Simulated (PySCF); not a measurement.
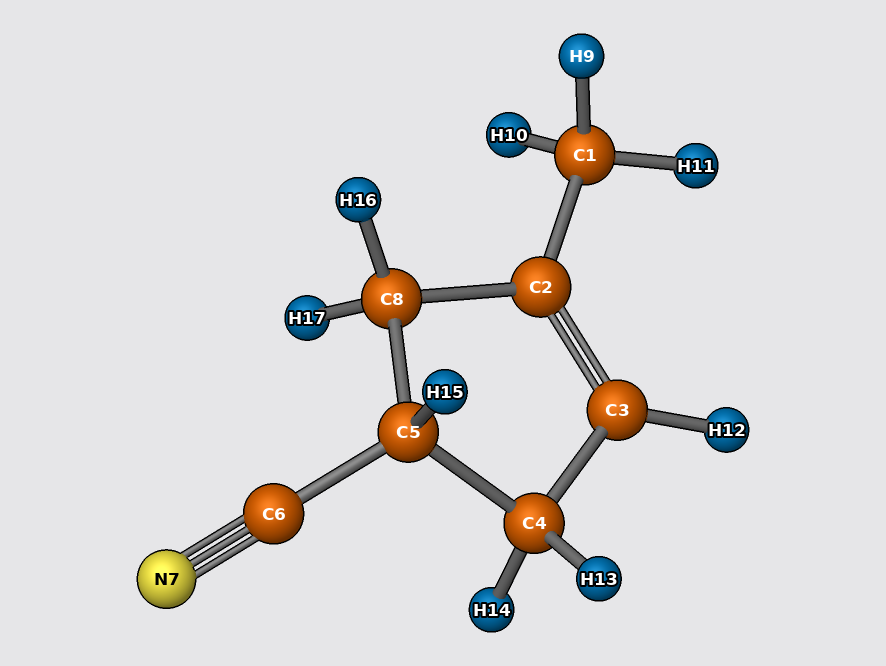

The questions are on IAO charges. The computed structure is the end point of a PBE0-D3(BJ)/def2-SVP optimisation. No frequency run is at hand to confirm it as a minimum. Level of theory: PBE0/pcSseg-1 in chloroform (IEF-PCM) (PySCF 2.14.0).

List the IAO charges.

```json
{"atom": "C1", "value (e)": "−0.42"}
{"atom": "C2", "value (e)": "0.01"}
{"atom": "C3", "value (e)": "−0.18"}
{"atom": "C4", "value (e)": "−0.25"}
{"atom": "C5", "value (e)": "−0.14"}
{"atom": "C6", "value (e)": "0.16"}
{"atom": "N7", "value (e)": "−0.31"}
{"atom": "C8", "value (e)": "−0.26"}
{"atom": "H9", "value (e)": "0.15"}
{"atom": "H10", "value (e)": "0.15"}
{"atom": "H11", "value (e)": "0.15"}
{"atom": "H12", "value (e)": "0.15"}
{"atom": "H13", "value (e)": "0.15"}
{"atom": "H14", "value (e)": "0.15"}
{"atom": "H15", "value (e)": "0.18"}
{"atom": "H16", "value (e)": "0.15"}
{"atom": "H17", "value (e)": "0.15"}
```

Timing: the PBE0/pcSseg-1 NMR shielding run behind this (17 atoms in its input) took 21 s on one thread of Intel Xeon 6975P-C, with a peak memory of 0.92 GiB. The host was shared, so the time is rough.
